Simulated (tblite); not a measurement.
## Geometry relaxation, with input and output: B$_{4}$SiH$_{12}$ (part 1 of 2)

- system: B$_{4}$SiH$_{12}$ (arachno-B4H10 (SiH3 for H, site b on B))
- method: GFN2-xTB geometry optimisation, gas phase (tblite 0.8.0)

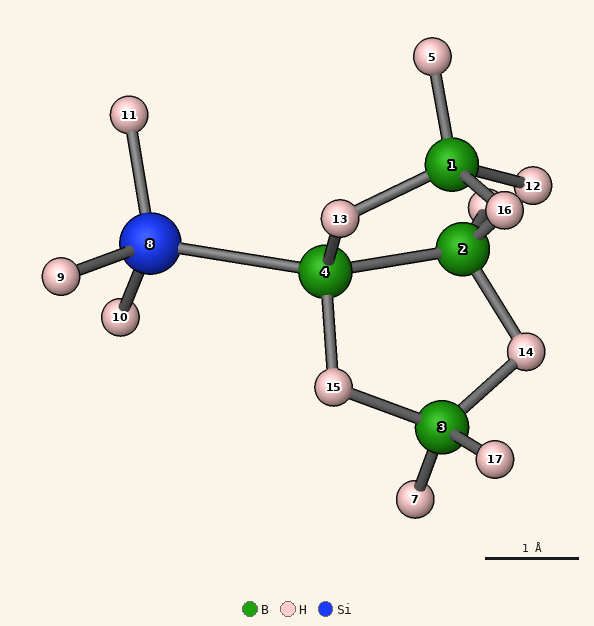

Fig. 1: The input geometry (ball-and-stick view, seen at a tilt; atoms are numbered from 1 in the order of the input).

Summary

| quantity | value |
| --- | --- |
| outcome | converged |
| total energy | −346.2855 eV |
| hardware | 1 CPU thread, shared host |
| wall time | 1.3 s |
| peak memory | 0.17 GiB |

The input
```
{"job": {"xc": "GFN2-xTB", "basis": "xTB", "kind": "relax"}, "charge": 0, "multiplicity": 1}
B     -0.508400     1.265700     1.272700
B     -1.010000    -0.596800     0.564500
B     -1.226300    -0.090500    -1.395300
B      0.416800    -0.049400    -0.092500
H     -0.013000     1.278500     2.347300
H     -1.240400    -1.606500     1.143800
H     -1.216900    -0.995400    -2.151400
Si     2.266300    -0.760200    -0.223900
H      3.192200     0.140600    -0.885800
H      2.275300    -2.009900    -0.979800
H      2.809900    -1.052900     1.086400
H     -1.493600     0.344500     1.348800
H      0.511700     1.184200     0.407000
H     -1.942000    -0.508300    -0.341800
H      0.053500     0.330800    -1.308900
H     -1.101900     2.208300     0.865300
H     -1.780000     0.929200    -1.666400
```

The first line tells a small driver script what to run in tblite; the rest is the geometry in Å.

Command:
```bash
OMP_NUM_THREADS=1 python <driver script> task.json out
```

What the program printed
```
step      E/eV     max force
  0    -345.96523    1.092
  1    -345.99912    0.635
  2    -346.03143    0.320
  3    -346.03698    0.282
  4    -346.04181    0.227
  5    -346.04412    0.142
  6    -346.04612    0.136
  7    -346.04727    0.115
  8    -346.04815    0.062
  9    -346.04883    0.099
 10    -346.04967    0.100
 11    -346.05049    0.104
 12    -346.05111    0.061
 13    -346.05153    0.053
 14    -346.05188    0.050
 15    -346.05230    0.071
 16    -346.05282    0.091
 17    -346.05337    0.082
 18    -346.05386    0.068
 19    -346.05428    0.062
 20    -346.05475    0.068
 21    -346.05540    0.107
 22    -346.05628    0.116
 23    -346.05723    0.083
 24    -346.05808    0.058
 25    -346.05879    0.059
 26    -346.05948    0.072
 27    -346.06033    0.078
 28    -346.06134    0.092
 29    -346.06242    0.094
 30    -346.06345    0.095
 31    -346.06425    0.084
 32    -346.06479    0.059
 33    -346.06514    0.043
 34    -346.06536    0.052
 35    -346.06553    0.048
 36    -346.06569    0.032
 37    -346.06581    0.031
 38    -346.06594    0.045
 39    -346.06609    0.055
 40    -346.06623    0.046
 41    -346.06634    0.027
 42    -346.06639    0.021
 43    -346.06644    0.019
 44    -346.06649    0.027
 45    -346.06656    0.024
 46    -346.06661    0.016
 47    -346.06663    0.009
 48    -346.06664    0.009
 49    -346.06665    0.013
 50    -346.06667    0.014
 51    -346.06669    0.013
 52    -346.06670    0.011
 53    -346.06671    0.007
 54    -346.06672    0.009
 55    -346.06673    0.007
 56    -346.06674    0.009
 57    -346.06675    0.010
 58    -346.06677    0.014
 59    -346.06679    0.017
 60    -346.06683    0.020
 61    -346.06694    0.045
 62    -346.07060    0.464
 63    -346.06801    0.179
 64    -346.07493    0.387
 65    -346.06686    0.057
 66    -346.06655    0.055
 67    -346.06842    0.169
 68    -346.06510    0.157
 69    -346.07457    0.295
 70    -346.06455    0.227
 71    -345.87089    1.561
 72    -346.06530    0.143
 73    -346.06576    0.106
 74    -346.06658    0.037
 75    -346.06671    0.027
 76    -346.06675    0.023
 77    -346.06678    0.023
 78    -346.06694    0.049
 79    -346.05424    0.931
 80    -346.06730    0.079
 81    -346.06790    0.121
 82    -346.06667    0.006
 83    -346.06667    0.010
 84    -346.06667    0.008
 85    -346.06374    0.147
 86    -346.06669    0.007
 87    -346.06670    0.004
 88    -346.06701    0.115
 89    -346.06669    0.012
 90    -346.06670    0.010
 91    -346.06671    0.006
 92    -346.06671    0.007
 93    -346.06672    0.013
 94    -346.06660    0.101
 95    -346.06613    0.331
 96    -346.06672    0.008
 97    -346.06672    0.022
 98    -346.06672    0.020
 99    -346.06674    0.021
100    -346.06672    0.011
101    -346.06674    0.009
102    -346.06674    0.005
103    -346.06673    0.014
104    -346.06673    0.023
105    -346.06527    0.608
106    -346.06674    0.008
107    -346.06675    0.006
108    -346.06675    0.030
109    -346.06676    0.021
110    -346.06675    0.023
111    -346.06676    0.021
112    -346.06676    0.023
113    -346.06676    0.021
114    -346.06676    0.022
115    -346.06676    0.021
116    -346.06676    0.021
117    -346.06676    0.021
118    -346.06676    0.020
119    -346.06676    0.020
120    -346.06676    0.021
121    -346.06676    0.021
122    -346.06676    0.029
123    -346.06665    0.099
124    -346.06676    0.033
125    -346.06676    0.038
126    -346.06676    0.003
127    -346.06676    0.018
128    -346.06676    0.013
129    -346.06676    0.015
130    -346.06676    0.012
131    -346.06676    0.011
132    -346.06675    0.007
133    -346.04794    0.999
134    -346.06676    0.007
135    -346.06676    0.007
136    -346.06676    0.016
137    -346.06676    0.020
138    -346.06677    0.030
139    -346.06677    0.038
140    -346.06677    0.044
141    -346.06677    0.047
142    -346.06677    0.048
143    -346.06677    0.050
144    -346.06677    0.049
145    -346.06677    0.050
146    -346.06677    0.049
147    -346.06677    0.050
148    -346.06677    0.049
149    -346.06677    0.048
150    -346.06677    0.047
151    -346.06677    0.047
152    -346.06677    0.047
153    -346.06677    0.048
154    -346.06677    0.048
155    -346.06677    0.049
156    -346.06677    0.051
157    -346.06677    0.056
158    -346.06678    0.066
159    -346.06678    0.092
160    -346.06686    0.234
161    -345.98286    1.241
162    -346.06685    0.234
163    -346.06684    0.232
164    -346.06822    0.391
165    -346.06672    0.248
166    -346.06629    0.244
167    -346.06687    0.191
168    -346.06686    0.183
169    -346.06686    0.188
170    -346.06686    0.182
171    -346.06698    0.256
172    -346.06686    0.164
173    -346.06686    0.149
174    -346.06686    0.173
175    -346.06235    0.746
176    -346.06686    0.175
177    -346.06686    0.176
178    -346.06687    0.205
179    -346.06686    0.157
180    -346.06676    0.079
181    -346.06686    0.161
182    -346.06686    0.163
183    -346.06686    0.161
184    -346.06686    0.158
185    -346.06686    0.155
186    -346.06686    0.151
187    -346.06687    0.138
188    -346.06688    0.130
189    -346.06688    0.127
190    -346.06689    0.128
191    -346.06689    0.131
192    -346.06690    0.131
193    -346.06688    0.129
194    -346.06690    0.129
195    -346.06690    0.128
196    -346.06690    0.128
197    -346.06690    0.128
198    -346.06690    0.128
199    -346.06690    0.128
200    -346.06690    0.126
201    -346.06691    0.128
202    -346.06691    0.126
203    -346.06692    0.131
204    -346.06692    0.136
205    -346.06693    0.138
206    -346.06695    0.150
207    -346.06696    0.162
208    -346.06698    0.184
209    -346.06700    0.201
210    -346.06703    0.219
211    -346.06706    0.248
212    -346.06802    0.697
213    -346.06896    0.521
214    -346.07131    1.255
215    -346.07779    0.667
216    -346.09075    0.760
217    -346.08374    0.999
218    -346.10308    0.796
219    -346.10800    0.766
220    -346.06743    0.658
221    -346.10032    0.912
222    -346.10623    0.810
223    -346.12201    0.780
224    -346.12345    0.684
225    -346.12887    0.709
226    -346.13063    0.733
227    -346.13561    0.714
228    -346.13651    0.700
229    -346.13742    0.640
230    -346.13805    0.610
231    -346.13866    0.612
232    -346.13914    0.605
233    -346.13971    0.630
234    -346.14060    0.667
235    -346.11464    0.721
236    -346.14654    0.636
237    -346.14898    0.606
238    -346.17214    0.478
239    -346.18537    0.448
240    -346.20888    0.325
241    -346.22514    0.220
242    -346.23349    0.359
243    -346.24829    0.366
244    -346.25698    0.259
245    -346.26454    0.152
246    -346.26831    0.123
247    -346.27149    0.109
248    -346.27401    0.083
249    -346.27564    0.066
250    -346.27641    0.062
251    -346.27686    0.052
252    -346.27717    0.032
253    -346.27740    0.032
254    -346.27759    0.040
255    -346.27784    0.038
256    -346.27805    0.036
257    -346.27824    0.032
258    -346.27842    0.037
259    -346.27867    0.043
260    -346.27899    0.040
261    -346.27934    0.049
262    -346.27970    0.047
263    -346.28007    0.037
264    -346.28045    0.039
265    -346.28086    0.055
266    -346.28125    0.070
267    -346.28160    0.059
268    -346.28190    0.034
269    -346.28215    0.038
270    -346.28234    0.035
271    -346.28251    0.032
272    -346.28266    0.025
273    -346.28280    0.028
274    -346.28294    0.030
275    -346.28311    0.029
276    -346.28332    0.030
277    -346.28355    0.038
278    -346.28375    0.036
279    -346.28392    0.028
280    -346.28404    0.026
281    -346.28416    0.027
282    -346.28430    0.030
283    -346.28446    0.034
284    -346.28463    0.040
285    -346.28479    0.038
286    -346.28491    0.025
287    -346.28502    0.026
288    -346.28513    0.026
289    -346.28524    0.021
290    -346.28531    0.016
291    -346.28536    0.013
292    -346.28540    0.016
293    -346.28544    0.012
294    -346.28546    0.011
295    -346.28548    0.009
296    -346.28549    0.012
297    -346.28550    0.009
298    -346.28551    0.006
299    -346.28552    0.007
300    -346.28552    0.005
301    -346.28553    0.005
302    -346.28553    0.003
```

Trajectory as extended XYZ (Å, eV, eV/Å), 12 frames, from step=0 to step=302
```
17
Properties=species:S:1:pos:R:3:forces:R:3 step=0 energy=-345.96523
B    -0.5084    1.2657    1.2727   -0.0430  -0.1370  -0.0430
B    -1.0100   -0.5968    0.5645   -0.2090  -0.2090   0.2800
B    -1.2263   -0.0905   -1.3953    0.0140   0.1720   0.1200
B     0.4168   -0.0494   -0.0925   -0.1230   0.5400  -0.1940
H    -0.0130    1.2785    2.3473   -0.1200   0.1640  -0.1630
H    -1.2404   -1.6065    1.1438    0.0960   0.1240  -0.1090
H    -1.2169   -0.9954   -2.1514   -0.0710   0.1910  -0.0520
Si    2.2663   -0.7602   -0.2239   -1.0910  -0.0070   0.0510
H     3.1922    0.1406   -0.8858    0.3590   0.2410  -0.1970
H     2.2753   -2.0099   -0.9798    0.1390  -0.1910  -0.1380
H     2.8099   -1.0529    1.0864    0.2960  -0.0870   0.3620
H    -1.4936    0.3445    1.3488    0.3250  -0.0090  -0.1340
H     0.5117    1.1842    0.4070   -0.0360  -0.2630  -0.0080
H    -1.9420   -0.5083   -0.3418    0.2190  -0.0030  -0.0600
H     0.0535    0.3308   -1.3089    0.0470  -0.1780   0.1920
H    -1.1019    2.2083    0.8653    0.1280  -0.0430   0.1970
H    -1.7800    0.9292   -1.6664    0.0690  -0.3060  -0.1060
17
Properties=species:S:1:pos:R:3:forces:R:3 step=27 energy=-346.06033
B    -0.5118    1.2473    1.2560    0.0160  -0.0060  -0.0160
B    -0.9797   -0.5922    0.5623    0.0690   0.0130  -0.0350
B    -1.2194   -0.0779   -1.3776    0.0330   0.0010   0.0040
B     0.3926    0.0757   -0.1407   -0.0580   0.0220  -0.0350
H     0.0179    1.3166    2.3045   -0.0140  -0.0130   0.0150
H    -1.0627   -1.6343    1.1083    0.0320   0.0470  -0.0310
H    -1.1856   -0.9402   -2.1778   -0.0130  -0.0160   0.0090
Si    2.1618   -0.7697   -0.1968    0.0310   0.0120   0.0180
H     3.1939    0.0704   -0.8523   -0.0040  -0.0480   0.0210
H     2.2003   -2.0476   -0.9263   -0.0030  -0.0100  -0.0520
H     2.7259   -1.0882    1.1266    0.0120   0.0370   0.0140
H    -1.4445    0.2915    1.3670   -0.0470   0.0100   0.0360
H     0.5174    1.2482    0.3521   -0.0070  -0.0280  -0.0080
H    -1.9015   -0.5626   -0.3305   -0.0450  -0.0060  -0.0020
H     0.0639    0.4019   -1.3362    0.0000  -0.0220   0.0600
H    -1.1419    2.1849    0.9143    0.0010  -0.0020  -0.0040
H    -1.8337    0.8882   -1.6628   -0.0040   0.0080   0.0070
17
Properties=species:S:1:pos:R:3:forces:R:3 step=54 energy=-346.06672
B    -0.5135    1.2203    1.2347   -0.0020  -0.0020   0.0010
B    -0.9625   -0.5630    0.5437    0.0010  -0.0010   0.0040
B    -1.2083   -0.0752   -1.3490   -0.0030   0.0000  -0.0020
B     0.3925    0.1569   -0.1816   -0.0010   0.0000   0.0000
H     0.0286    1.2863    2.2778    0.0010   0.0010  -0.0010
H    -0.9139   -1.6209    1.0602    0.0000   0.0000   0.0000
H    -1.1627   -0.9365   -2.1504    0.0020  -0.0010  -0.0020
Si    2.1239   -0.7722   -0.1831    0.0040   0.0070  -0.0040
H     3.2147   -0.0030   -0.8261    0.0000  -0.0020   0.0000
H     2.1212   -2.0579   -0.9042   -0.0020  -0.0010   0.0010
H     2.6489   -1.0813    1.1591    0.0000   0.0000   0.0010
H    -1.4667    0.2478    1.3818   -0.0050   0.0000   0.0010
H     0.5398    1.3103    0.2995    0.0040   0.0010  -0.0010
H    -1.9137   -0.5933   -0.2998    0.0000   0.0000   0.0010
H     0.0870    0.4701   -1.3641   -0.0010  -0.0010   0.0040
H    -1.1676    2.1518    0.9216    0.0030   0.0010   0.0040
H    -1.8546    0.8718   -1.6299    0.0000  -0.0010  -0.0050
```

Hardware: one thread of Arm Neoverse V2. The machine was shared with other jobs.
